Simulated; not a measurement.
Run report: As⁴⁺, atomic calculation

System: the As⁴⁺ ion in the configuration [Ar] 3d10 4s1 (high spin).
Method: non-relativistic Kohn-Sham, LDA (Slater exchange, Perdew-Wang correlation), spin-polarised, spherical densities, point nucleus (the in-house radial solver).

## Input
```
Z 33
configuration [Ar] 3d10 4s1 4p0 5s0 4d0 4f0
relativity non-relativistic
functional lda,pw
spin polarised
nucleus point
```

Energies in input and log are in hartree, lengths in bohr.

Hardware: 1 CPU thread, shared host.

## The program's output
```
1s      1   1.0000        -425.22662115
2s      1   1.0000         -54.94726101
2p      1   3.0000         -49.38635168
3s      1   1.0000          -8.57441990
3p      1   3.0000          -6.69446400
3d      1   5.0000          -3.37705172
4s      1   1.0000          -2.10568187
4p      1   0.0000          -1.67129809
5s      1   0.0000          -0.89918738
4d      1   0.0000          -1.03548136
4f      1   0.0000          -0.59432574
1s      2   1.0000        -425.22228509
2s      2   1.0000         -54.94485517
2p      2   3.0000         -49.38376371
3s      2   1.0000          -8.56877710
3p      2   3.0000          -6.68791688
3d      2   5.0000          -3.36674398
4s      2   0.0000          -2.03884366
4p      2   0.0000          -1.60563914
5s      2   0.0000          -0.88109166
4d      2   0.0000          -0.98578804
4f      2   0.0000          -0.57004506
Etot -2228.6480962436626
Ekin 2226.6684873513855
Encl -5281.326051156018
Eh 904.3280533688533
Exc -78.31858580788332
err 5.088506301703055e-09
it 14
```

## Orbitals

```tsv
orbital	occupation	energy (eV)	⟨r⟩ (bohr)	outer maximum (bohr)
1s up	1	−11571.0	0.04644	0.0307
1s down	1	−11570.9	0.04644	0.0307
2s up	1	−1495.2	0.2070	0.174
2s down	1	−1495.1	0.2070	0.174
2p up	3	−1343.9	0.1789	0.138
2p down	3	−1343.8	0.1789	0.138
3s up	1	−233.322	0.6099	0.532
3s down	1	−233.168	0.6095	0.532
3p up	3	−182.166	0.6216	0.525
3p down	3	−181.987	0.6208	0.525
3d up	5	−91.894	0.6662	0.474
3d down	5	−91.614	0.6625	0.473
4s up	1	−57.299	1.690	1.52
4s down	0	−55.480	1.692	1.51
4p up	0	−45.478	1.886	1.68
4p down	0	−43.692	1.900	1.68
4d up	0	−28.177	2.464	2.20
4d down	0	−26.825	2.542	2.25
5s up	0	−24.468	3.488	3.38
5s down	0	−23.976	3.547	3.43
4f up	0	−16.172	3.559	3.09
4f down	0	−15.512	3.759	3.29
```

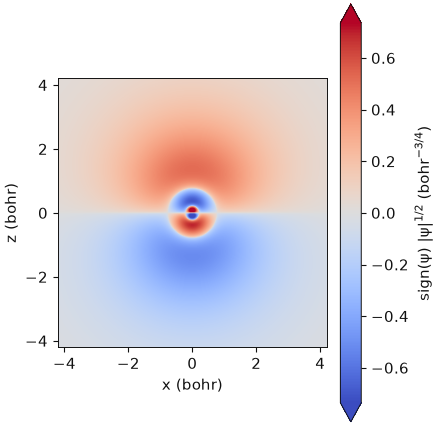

*The 4p(z) orbital of up spin. In the xz plane through the nucleus, the colour gives the signed square root of ψ. The radial function comes from the spherical calculation and is multiplied by a real spherical harmonic; the overall sign is chosen so that the largest lobe of P(r) is positive.*

It has the nodal plane xy and 2 radial nodes, at r = 0.218 and 0.771 bohr. The outermost maximum of P² lies at 1.68 bohr, ⟨r⟩ = 1.89 bohr, 90 % of the charge lies within 2.75 bohr, and the eigenvalue is −45.5 eV (the orbital is empty).

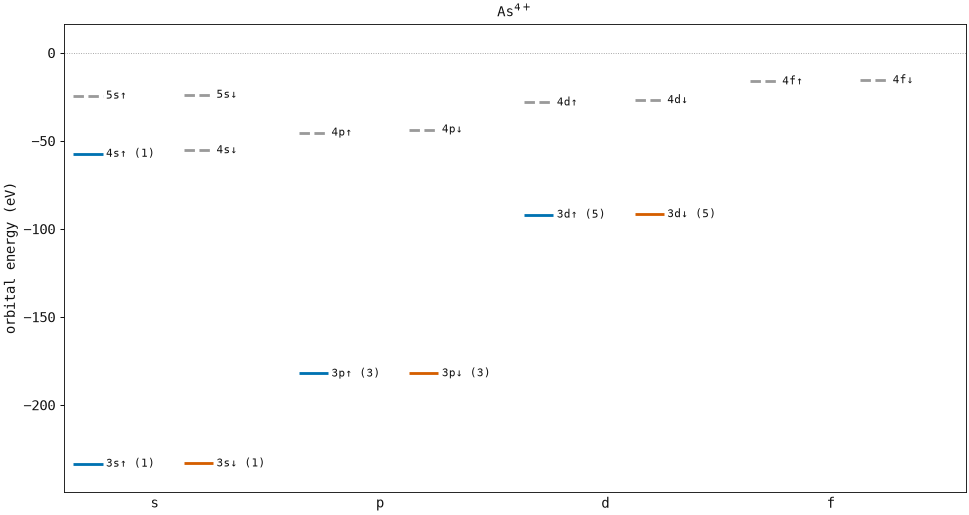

*The outer levels are drawn by angular momentum (occupations in brackets, up spins at the left of each column and down spins at the right, empty levels dashed).*

The highest occupied level is 4s up at −57.3 eV. The highest 5 occupied levels, from the top down, are 4s up (−57.3 eV), 3d down (−91.6 eV), 3d up (−91.9 eV), 3p down (−182.0 eV), 3p up (−182.2 eV). The lowest empty level drawn is 4s down at −55.5 eV. The largest exchange splitting (down less up) among the shells drawn in both spins is that of 4s, 1.82 eV.

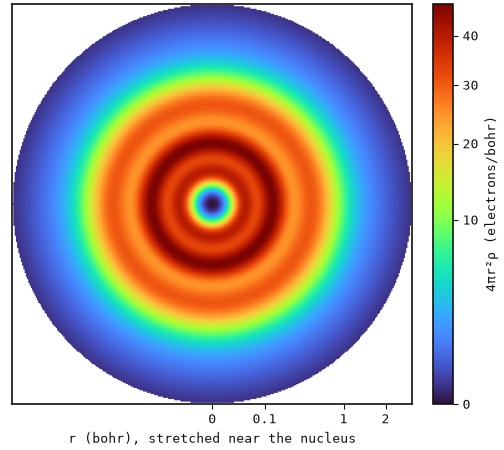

*The radial density 4πr²ρ as a disc about the nucleus, with the radius drawn as r to the power 0.4.*

There are 3 maxima, at r = 0.0329, 0.146 and 0.495 bohr, parted by minima at 0.0686 and 0.316 bohr, inside which lie 2.1 and 11.1 electrons. The configuration has 4 principal shells, so not every shell has a maximum of its own.

## Results in brief

- outcome: converged
- total energy: −2228.6481 hartree
- kinetic energy: 2226.6685 hartree
- electron–nucleus energy: −5281.3261 hartree
- Hartree energy: 904.328053 hartree
- exchange–correlation energy: −78.318586 hartree
- radius at density 0.001 e/bohr³: 2.84 bohr
- SCF iterations: 14
- wall time: 6.7 s
